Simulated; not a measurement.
## C₂H₆Cl₂O₂Si: one change and its effect

System: C₂H₆Cl₂O₂Si, SMILES CO[Si](Cl)(Cl)OC.
Method of the first run: RKS PBE0-D4/def2-TZVPP.

The geometry comes from this level: PBE0-D4/def2-TZVP. Text and figures count atoms from 1; the logs count them from 0 in places.

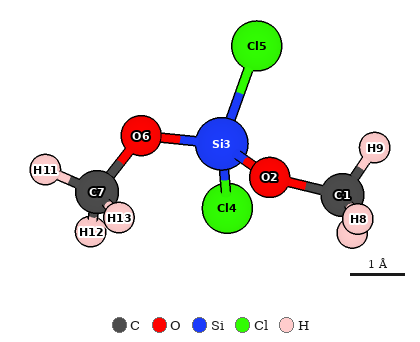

Figure 1. The structure (ball-and-stick view, seen at a tilt; atoms are numbered from 1 in the order of the input). Bond lengths as drawn: Cl–Si 2.03 to 2.05 Å, C–H 1.09 Å, C–O 1.41 to 1.42 Å and O–Si 1.61 Å.

The input, the first run:
```yaml
crystal:
  periodic: [false, false, false]
  atoms:
    - {symbol: C, position_ang: [1.010202, -0.515426, -2.035920]}
    - {symbol: O, position_ang: [0.777511, -0.210710, -0.675153]}
    - {symbol: Si, position_ang: [-0.318813, 0.823450, -0.097719]}
    - {symbol: Cl, position_ang: [-2.167150, 0.284808, -0.791320]}
    - {symbol: Cl, position_ang: [0.063832, 2.720988, -0.703767]}
    - {symbol: O, position_ang: [-0.282113, 0.811083, 1.509299]}
    - {symbol: C, position_ang: [-0.528947, -0.319269, 2.326143]}
    - {symbol: H, position_ang: [1.779919, -1.285997, -2.077343]}
    - {symbol: H, position_ang: [1.361031, 0.367538, -2.577490]}
    - {symbol: H, position_ang: [0.101544, -0.891828, -2.514286]}
    - {symbol: H, position_ang: [-0.465140, 0.004588, 3.364708]}
    - {symbol: H, position_ang: [-1.527497, -0.725219, 2.140798]}
    - {symbol: H, position_ang: [0.215920, -1.098807, 2.146949]}
basis:
  gaussian: {orbitals: def2-TZVPP}
hamiltonian: {xc: pbe0, dispersion: d4}
output: {orbitals: {seedname: orbitals}}
```

Command:
```bash
dft run in.yaml --threads 4 --pin off --events-out ev --progress --plain --max-ram 11315MiB
```

Hardware: 4 threads of Arm Neoverse V2, 23 GiB of memory available, shared host.

Output (the first run):
```
Functional definition: PBE0
  parameter a = 0.25
  parameter kappa = 0.804
  parameter beta = 0.06672455060314922
  exchange = (1 - a)*pbe_x(kappa = kappa, mu = beta*pi^2/3) + a*exact_x
  correlation = pbe_c(beta = beta)
1957 factors; their error is unknown
mean field evaluation 1: about -39170.4420 eV, gradient 6.9e1 eV
mean field evaluation 2: about -39160.7108 eV, gradient 1.0e2 eV
mean field evaluation 4: about -39179.0992 eV, gradient 3.7e0 eV
mean field evaluation 8: about -39179.1213 eV, gradient 1.2e-1 eV
mean field evaluation 16: about -39179.1996 eV, gradient 3.7e-4 eV
mean field -39179.19959916 eV, -1439.8090286538 hartree, gradient 5.4e-5 eV, S^2 0.000000; 0 other end points of the search recorded, 0 dependent functions left out
reference -39179.19963583 eV, -1439.8090300014 hartree; 41, 41 occupied and 293, 293 virtual orbitals, 1957 factors
Total energy: -39179.53275263 eV, -1439.8212718181 hartree
```

For the second run the input was changed thus:
```diff
-  gaussian: {orbitals: def2-TZVPP}
+  gaussian: {orbitals: def2-SVP}
```

Predict how the results change.

The total energy of the second run is 441.2 kcal/mol higher, which measures the change of settings and not a stability. The HOMO goes from −8.77 to −8.66 eV. The LUMO goes from 0.81 to 1.32 eV. The basis functions go from 334 to 140.

Output (the second run):
```
Functional definition: PBE0
  parameter a = 0.25
  parameter kappa = 0.804
  parameter beta = 0.06672455060314922
  exchange = (1 - a)*pbe_x(kappa = kappa, mu = beta*pi^2/3) + a*exact_x
  correlation = pbe_c(beta = beta)
1343 factors; integrals over basis functions are off by at most 1.5e-3 eV
mean field evaluation 1: about -39153.2660 eV, gradient 5.7e1 eV
mean field evaluation 2: about -39147.0343 eV, gradient 8.2e1 eV
mean field evaluation 4: about -39159.8246 eV, gradient 2.7e0 eV
mean field evaluation 8: about -39160.0681 eV, gradient 2.0e-1 eV
mean field evaluation 16: about -39160.0682 eV, gradient 6.4e-5 eV
mean field -39160.06822806 eV, -1439.1059637335 hartree, gradient 2.1e-5 eV, S^2 0.000000; 0 other end points of the search recorded, 0 dependent functions left out
reference -39160.06825725 eV, -1439.1059648063 hartree; 41, 41 occupied and 99, 99 virtual orbitals, 1343 factors
Total energy: -39160.40137405 eV, -1439.1182066230 hartree
```

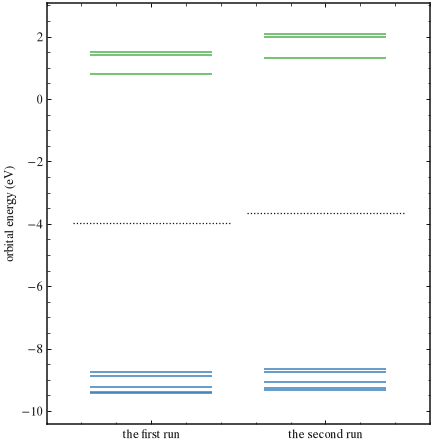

Figure 2. The five highest filled and three lowest empty orbital energies of the two runs; the dotted lines part filled from empty levels. The HOMO–LUMO gap is 9.58 eV in the first run and 9.98 eV in the second run.

The two runs side by side:

| quantity | the first run | the second run |
| --- | --- | --- |
| outcome | converged | converged |
| total energy (hartree) | −1439.821272 | −1439.118207 |
| HOMO (eV) | −8.77 | −8.66 |
| LUMO (eV) | 0.81 | 1.32 |
| basis functions | 334 | 140 |
| wall time (shared host) | 6 s | 1.7 s |
